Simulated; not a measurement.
# k-point convergence of GW for CuCl (honeycomb monolayer)

How dense a mesh does GW need for CuCl (honeycomb monolayer), and how does the time grow?

Program: an electronic-structure code. Level of theory: G0W0 on PBE, plane waves, PAW. Results are calculated unless marked as measured.

In doubt: one-shot GW on d or f shells is unsure, so the values of those runs are not to be relied on.

## (1) Set-up

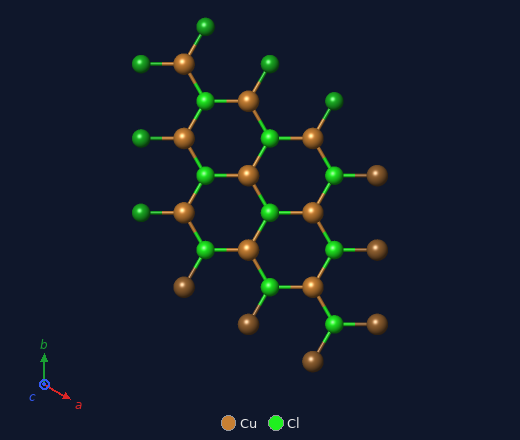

The starting structure, seen from above (copper orange, chlorine green). 3×3×1 cells are drawn. Some periodic images of atoms are drawn too.

The cell holds 2 atoms: 1 Cu and 1 Cl. Its edges and angles: a = 3.880 Å, b = 3.880 Å, c = 23.200 Å, α = 90.0°, β = 90.0°, γ = 120.0°. Vacuum lies along c.

The structure was relaxed with PBE. The runs that relaxed it are not among those shown. The default PAW set here is soft_2. Its files were made with PBE. The Coulomb interaction is cut off across the vacuum.

## (2) The 3×3×1 mesh

Now the one-shot GW correction: screening in the RPA, then the self-energy of the levels asked for.

File input.yaml:

```yaml
crystal:
  lattice:
    - [3.8798615534, 0.0, 0.0]
    - [-1.9399307767, 3.3600586684, 0.0]
    - [0.0, 0.0, 23.2]
  atoms:
    - { symbol: Cu, position: [0.3333333333, 0.6666666667, 0.5000762377] }
    - { symbol: Cl, position: [0.6666666667, 0.3333333333, 0.4999237623] }
  periodic: [true, true, false]
kpoints:
  mp_grid: { grid: [3, 3, 1] }
hamiltonian:
  xc: pbe
scf:
  occupations: { method: fixed }
gw:
  n_empty_bands: 186
  ecut_chi: 42.0
  qp_bands: [v2, c2]
  qp_kpoints: band_edges
  screening: { model: contour_deformation }
```

Run with:

```bash
> dft run input.yaml --threads 8 --pin off --max-ram 13824MiB --backend cpu --events-out ev --progress --plain --runs-dir out
```

Numbers of over 12 decimals in the logs are rounded to 6 here.

Log:

```text
Engine: dft, aarch64-unknown-linux-gnu
Pseudopotentials: kind: paw
Pseudopotential: Cu, paw, valence charge 19, recommended cutoff 420 eV (normal), Cu.paw
Pseudopotential: Cl, paw, valence charge 7, recommended cutoff 420 eV (normal), Cl.paw
Functional definition: PBE
  parameter kappa = 0.804
  parameter beta = 0.066725
  exchange = pbe_x(kappa = kappa, mu = beta*pi^2/3)
  correlation = pbe_c(beta = beta)
Crystal: 2 atoms, lattice volume = 302.448 Å³
Basis set: ecut = 420 eV, 5981 PW (Γ)
Bands: 17, of which v1, the nominal top of the filled ones, is band 13 counted from 1 (12 counted from 0)
Symmetry: 6 space group operations
Space group: P3m1 (ITA 156), of the structure as read, at distance tolerance 6.7e-5 Å
k-points: 3 of 9 (time reversal used)
Non-local potential: Cu, projectors of the file, l = 0: 3, l = 1: 2, l = 2: 3, l = 3: 1
Non-local potential: Cl, projectors of the file, l = 0: 2, l = 1: 2, l = 2: 2
PAW form: soft (Blöchl's): semilocal exchange-correlation on the pseudo side does not see the compensation charge
PAW one-centre angular grid: Cu, 590 points (default); XC on 64 Gauss nodes
PAW one-centre angular grid: Cl, 110 points (default); XC on 64 Gauss nodes
Initial density: superposition of atomic densities (neutral atoms: chi_scale 0, normalization atom), corrected by the library's trained network
Initial wavefunctions: pseudopotential atomic-orbital guess
Functional: x = pbe(κ = 0.804, μ = 0.219515), c = pbe(β = 0.066725)
SCF iter   1: F=—  HF=-7705.296930 eV  |F-HF|=—  |Δ(HF+E_count)|=         —  Δρ=9.21e-4  dr2=2.58e-3  ethr=1.77e-3  ⟨swp⟩=5.7  Hψ=265  notcnv=0  defer=6
preconditioner: auto → none  [insulator: Δε(μ)=1.165 eV  Ē_g=9.169 eV  n_scr=12 (ndim 8)  ℏωp=9.1 eV  f_vac=0.825  ε∞_Penn≈2.0]
SCF iter   2: F=—  HF=-7705.299930 eV  |F-HF|=—  |Δ(HF+E_count)|=   3.00e-3  Δρ=1.23e-3  dr2=2.42e-3  ethr=9.92e-6  ⟨swp⟩=3.3  Hψ=152  notcnv=0  defer=6
SCF iter   3: F=—  HF=-7705.299749 eV  |F-HF|=—  |Δ(HF+E_count)|=   1.81e-4  Δρ=4.33e-4  dr2=5.12e-4  ethr=9.30e-6  ⟨swp⟩=3.7  Hψ=97  notcnv=0  defer=6
SCF iter   4: F=—  HF=-7705.299870 eV  |F-HF|=—  |Δ(HF+E_count)|=   1.22e-4  Δρ=9.65e-5  dr2=3.58e-5  ethr=1.97e-6  ⟨swp⟩=2.7  Hψ=87  notcnv=0  defer=6
SCF iter   5: F=—  HF=-7705.299942 eV  |F-HF|=—  |Δ(HF+E_count)|=   7.16e-5  Δρ=2.72e-5  dr2=2.74e-6  ethr=1.38e-7  ⟨swp⟩=3.0  Hψ=103  notcnv=0  defer=6
SCF iter   6: F=—  HF=-7705.299952 eV  |F-HF|=—  |Δ(HF+E_count)|=   1.05e-5  Δρ=9.71e-6  dr2=2.04e-7  ethr=1.05e-8  ⟨swp⟩=2.3  Hψ=84  notcnv=0  defer=6
SCF iter   7: F=-7705.299953 eV  HF=-7705.299953 eV  |F-HF|=1.34e-8  |Δ(HF+E_count)|=   9.43e-7  Δρ=1.53e-6  dr2=5.73e-9  ethr=3.85e-10  ⟨swp⟩=10.7  Hψ=271  notcnv=0
SCF 1 converged in 7 iterations: F = -7705.299953 eV  dr2 = 5.73e-9
[...]
NSCF: frozen V_eff on 3 k-points
G₀W₀ screening: q 1/3
[... further progress lines ...]
NSCF: frozen V_eff on 1 k-points
SCF converged after 7 iterations
Free energy (F): -7705.299953 eV
Harris-Foulkes:  -7705.299953 eV  (|F-HF|=1.34e-8)
Internal energy: -7705.299953 eV  (E = F + TS)
E sigma→0 (E₀):  -7705.299953 eV
Fermi energy:    -4.386672 eV
--- Per-component energies (eV) ---
  E_band       = -827.493905
  E_kinetic    = 461.845905
  E_local      = -30405.220561  (includes V_loc(G=0)·N_el)
  E_nonlocal   = 435.127574
  E_hartree    = 14694.918029
  E_xc         = -193.649074
  E_vxc        = -233.506083  (∫ρ·V_xc dr)
  E_paw        = -2336.806338  (= ΣΔE_a)
  E_vpaw       = -475.571936  (= ΣTr[D̂ρ^β])
  E_aug_tail   = 0.000367  (compensation charges beyond the density's cutoff)
  E_ewald      = 9638.484145
  E_smearing   = -0.000000  (= −TS)
  E_closure    = -0.000000  (closes the sum)
  Σ components = -7705.299953   (vs F -7705.299953, Δ=0.00e0)
--- Band table (eV) ---
  k-point 0: bands = [... 9 lower, -6.0006, -6.0006, -4.3867, -4.3867, -3.2460, -0.6416 (-0.6434°), -0.1585, 0.5733]
  k-point 1: bands = [... 9 lower, -6.0170, -5.7032, -5.6403, -5.3388, -1.1776, -0.2581 (-0.2581°), 1.0158, 1.7035]
  k-point 2: bands = [... 9 lower, -6.1523, -5.8543, -5.7620, -5.3535, 0.0345, 0.5328, 2.3678, 2.7121]
  ° read free of the cell's end (the report's vacuum.weakly_bound_levels)
--- G₀W₀: contour deformation, 7 samples at zero and on the imaginary axis and 1 off it, 9 q-points, 186 empty bands' worth ---
  eigenvalues of the whole cell's RPA ε∞ on this k-mesh (on a slab, of 1 + 4πα/V) = 1.0918, 2.8438, 2.8438; static W/v taken at q = 0 is 0.574114
  bands read: the sum over 199 bands ends inside a degenerate multiplet in 1 slot, whose members it reads at an even weight; the widest, k=0: bands 199 to 200 (counted from 1) at 1/2 each
  gw.qp_kpoints: band_edges: 3 of 3 stored k-points solved, in 2 passes; an edge of the gap read off the rows below is read off those points alone
  `?` marks the rows in doubt; gw_qp.tsv's column doubts and the gw_qp event give each row's grounds
    ik  band        ε_KS         Σx   Σc(E_QP)       V_xc       Z   E_QP_lin       E_QP  E_QP is
     0    12     -4.3867   -41.5115     6.7771   -33.7895  0.5863    -5.6767    -5.3316  root ?
     0    13     -4.3867   -41.5115     6.7771   -33.7895  0.5863    -5.6767    -5.3316  root ?
     0    14     -3.2460    -7.2131    -3.7947   -11.6476  0.6489    -2.5113    -2.6063  root
     0    15     -0.6416    -1.8552    -1.7428    -3.8580  0.7492    -0.3731    -0.3817  root
     1    12     -5.6403   -43.5727     6.5352   -34.4481  0.5708    -7.1556    -8.2296  root ?
     1    13     -5.3388   -42.1408     6.1882   -33.6177  0.5718    -6.7017    -7.6736  root ?
     1    14     -1.1776    -8.1499    -3.8041   -12.6478  0.6421    -0.3694    -0.4838  root ?
     1    15     -0.2581    -3.6714    -2.8362    -6.9688  0.6712     0.2237     0.2031  root
     2    12     -5.7620   -46.1017     7.2484   -36.4588  0.5571    -7.2226    -8.1565  root ?
     2    13     -5.3535   -43.6446     6.3301   -34.7416  0.5753    -6.8446    -7.9264  root ?
     2    14      0.0345    -3.8024    -3.5104    -7.8712  0.6547     0.6561     0.5929  root
     2    15      0.5328    -9.2268    -4.5318   -14.6473  0.6186     1.6532     1.4216  root ?
```

Run time: 6.3 s. Hardware: 8 threads of Arm Neoverse V1, shared host; peak memory 1.2 GiB; 37 s of CPU time.

Numbers from this step:

```yaml
bands_summed: 199
plane_waves_in_the_screening_matrix: 181
q_points_in_the_mesh: 9
g0w0_gap_on_the_mesh: 2.725 eV
k_of_the_valence_top: 0, 0, 0
k_of_the_conduction_bottom: 0, 0, 0
starting_gap_on_the_mesh: 1.141 eV
z_at_the_valence_top: 0.5863
z_at_the_conduction_bottom: 0.6489
least_direct_g0w0_gap_on_the_computed_points: 2.725 eV
```

The gap on the mesh goes from 1.14 eV to 2.73 eV, a correction of +1.58 eV. The program marks an edge row as in doubt. Between the two edge states, bare exchange in place of the xc potential would open the gap by 12.16 eV, and correlation takes back 10.57 eV.

## (3) The 6×6×1 mesh

Only the mesh changes. It samples the long-range screening, which converges on its own terms.

Edit input.yaml of step 2 so:

```diff
@@ -10,3 +10,3 @@
 kpoints:
-  mp_grid: { grid: [3, 3, 1] }
+  mp_grid: { grid: [6, 6, 1] }
 hamiltonian:
```

Log:

```text
[...]
Crystal: 2 atoms, lattice volume = 302.448 Å³
Basis set: ecut = 420 eV, 5981 PW (Γ)
Bands: 17, of which v1, the nominal top of the filled ones, is band 13 counted from 1 (12 counted from 0)
Symmetry: 6 space group operations
[...]
k-points: 7 of 36 (time reversal used)
[...]
SCF iter   1: F=—  HF=-7705.360191 eV  |F-HF|=—  |Δ(HF+E_count)|=         —  Δρ=6.53e-4  dr2=1.23e-3  ethr=1.77e-3  ⟨swp⟩=6.3  Hψ=633  notcnv=0  defer=14
[...]
SCF iter   9: F=-7705.363151 eV  HF=-7705.363151 eV  |F-HF|=6.98e-9  |Δ(HF+E_count)|=   2.87e-8  Δρ=1.40e-6  dr2=6.26e-9  ethr=5.78e-12  ⟨swp⟩=5.0  Hψ=531  notcnv=0
SCF 1 converged in 9 iterations: F = -7705.363151 eV  dr2 = 6.26e-9
[...]
NSCF: frozen V_eff on 7 k-points
G₀W₀ screening: q 1/7
[... further progress lines ...]
SCF converged after 9 iterations
[...]
1    12     -5.0604   -40.5331     5.7957   -32.8069  0.6626    -6.7972    -6.9909  root ?
     1    13     -4.7809   -41.2705     5.8197   -33.4944  0.6701    -6.5427    -6.7373  root ?
     1    14     -2.3746    -8.5348    -3.0625   -12.5124  0.7513    -1.2690    -1.4595  root ?
     1    15     -0.4808    -2.3564    -1.7920    -4.7396  0.8140     0.1481     0.1104  root
     3    12     -5.6611   -42.7938     6.9525   -33.9871  0.6421    -7.4882    -7.5153  root ?
     3    13     -5.5365   -42.9513     6.9124   -34.0849  0.6522    -7.4888    -7.4904  root
     3    14     -0.8081    -9.6906    -2.9446   -14.2334  0.7354     0.4926     0.7901  root ?
     3    15     -0.2807    -4.2685    -2.8785    -7.9599  0.7603     0.6428     0.5322  root ?
     6    12     -5.8080   -46.0765     7.7863   -36.4702  0.6287    -7.7024    -7.6280  root ?
     6    13     -5.3905   -43.6571     6.9106   -34.7632  0.6547    -7.3560    -7.3738  root
     6    14      0.0196    -3.8105    -3.2062    -7.8871  0.7488     1.0361     0.8901  root ?
     6    15      0.5012    -9.2349    -3.5431   -14.6473  0.6893     2.0200     2.3706  root ?
[key lines of the parts left out:]
Free energy (F): -7705.363151 eV
Fermi energy:    -4.435073 eV
```

The job ended after 19 s (8 threads; peak memory 2.3 GiB; 2.3 min of CPU time).

This step gave:

```yaml
bands_summed: 199
plane_waves_in_the_screening_matrix: 181
q_points_in_the_mesh: 36
g0w0_gap_on_the_mesh: 4.044 eV
k_of_the_valence_top: 0, 0, 0
k_of_the_conduction_bottom: 0, 0, 0
starting_gap_on_the_mesh: 1.163 eV
z_at_the_valence_top: 0.6789
z_at_the_conduction_bottom: 0.7619
least_direct_g0w0_gap_on_the_computed_points: 4.044 eV
```

Against the run with 3×3×1 mesh, 186 empty bands, screening to 42 eV, the gap moves by +1.32 eV, while the start moved by +0.02 eV.

## (4) The 9×9×1 mesh

Edit input.yaml of step 3 so:

```diff
@@ -10,3 +10,3 @@
 kpoints:
-  mp_grid: { grid: [6, 6, 1] }
+  mp_grid: { grid: [9, 9, 1] }
 hamiltonian:
```

Log:

```text
[...]
Crystal: 2 atoms, lattice volume = 302.448 Å³
Basis set: ecut = 420 eV, 5981 PW (Γ)
Bands: 17, of which v1, the nominal top of the filled ones, is band 13 counted from 1 (12 counted from 0)
Symmetry: 6 space group operations
[...]
k-points: 12 of 81 (time reversal used)
[...]
7    14     -0.6582    -8.8171    -3.1681   -13.4239  0.7430     0.6898     0.7805  root
[...]
11    12     -5.8132   -46.0734     7.3979   -36.4714  0.6422    -7.7765    -8.0173  root ?
    11    13     -5.3945   -43.6546     6.7265   -34.7625  0.6708    -7.4393    -7.5601  root ?
    11    14      0.0181    -3.8109    -3.1311    -7.8882  0.7693     1.0950     0.9643  root ?
    11    15      0.4987    -9.2372    -3.3351   -14.6475  0.7023     2.0699     2.5738  root ?
[key lines of the parts left out:]
SCF converged after 8 iterations
Free energy (F): -7705.364579 eV
Fermi energy:    -4.439987 eV
```

The job ended after 64 s (8 threads; peak memory 2.5 GiB; 7.9 min of CPU time).

This step gave:

- bands summed: 199
- plane waves in the screening matrix: 181
- G0W0 gap on the mesh: 4.232 eV
- k of the valence top: 0, 0, 0
- k of the conduction bottom: 0, 0, 0
- starting gap on the mesh: 1.165 eV
- least direct G0W0 gap on the computed points: 4.232 eV

Against the run with 6×6×1 mesh, 186 empty bands, screening to 42 eV, the gap moves by +0.19 eV.

## (5) The meshes together

Times are wall times on 8 threads of Arm Neoverse V1, shared host, good to a factor of about two.

```
 mesh  points  irreducible  start (eV)  G0W0 (eV)  shift (eV)  mean of 1 + 4πα/V (set by the cell height)   time
3×3×1       9            3       1.141      2.725      +1.585                                        2.26  6.3 s
6×6×1      36            7       1.163      4.044      +2.881                                        1.58   19 s
9×9×1      81           12       1.165      4.232      +3.067                                        1.49   64 s
```

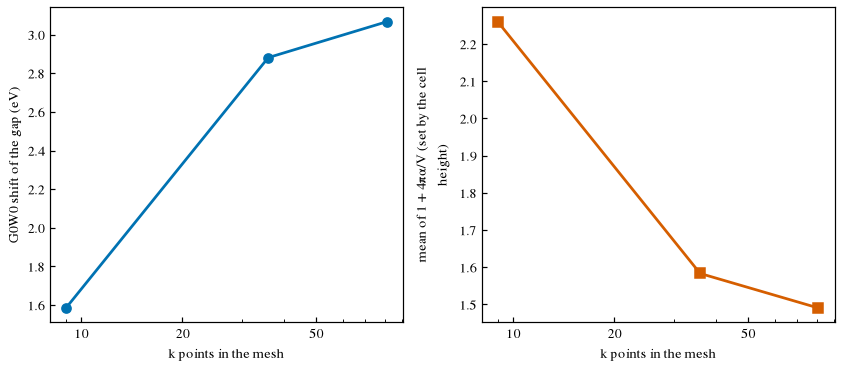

Shift and screening against the mesh.

## (6) What came out

| Quantity | Value |
| --- | --- |
| 3×3×1 | 2.725 eV (shift +1.585) |
| 6×6×1 | 4.044 eV (shift +2.881) |
| 9×9×1 | 4.232 eV (shift +3.067) |
| settings | PBE start, 186 empty bands, 42 eV |

**Reading.** The shift is +1.58 eV on 3×3×1 and +3.07 eV on 9×9×1; the last step moves it by +0.186 eV. The mean of 1 + 4πα/V (set by the cell height) ranges from 1.49 to 2.26 and ends at 1.49; the coarsest mesh overstates it. From 9 to 81 points the time grows 10-fold. Bands and cutoff are modest here, so the values stand off the basis limit. The mesh in the plane is coarse for a sheet; gap and any exciton binding can still move on denser ones. A d shell, filled or nearly so, lies near the gap. One-shot GW converges very slowly in bands there, not always from below, and on a semilocal start the gap tends to come out low; starts rich in exact exchange can overshoot instead. The program marks a band-edge row as in doubt, so the gap is less sure than its digits.

[Paths, hosts, dates, memory and timing lines, banners, echoed tables and standing remarks are left out of the program output.]

[Logs are printed without paths, hosts, clocks, repeated set-up lines and the standing remarks that a program may print on its own settings, such as how far it seeks lower states.]

[Runs of the session that timed out or met a known fault of the program may be left out.]

[Cells called generated may have been cut or substituted from an entry of the Crystallography Open Database or the Materials Project.]

[Hosts, paths, dates, database ids (printed as entryN), source tags and the programs' standing remarks are cut or masked in the printed files.]
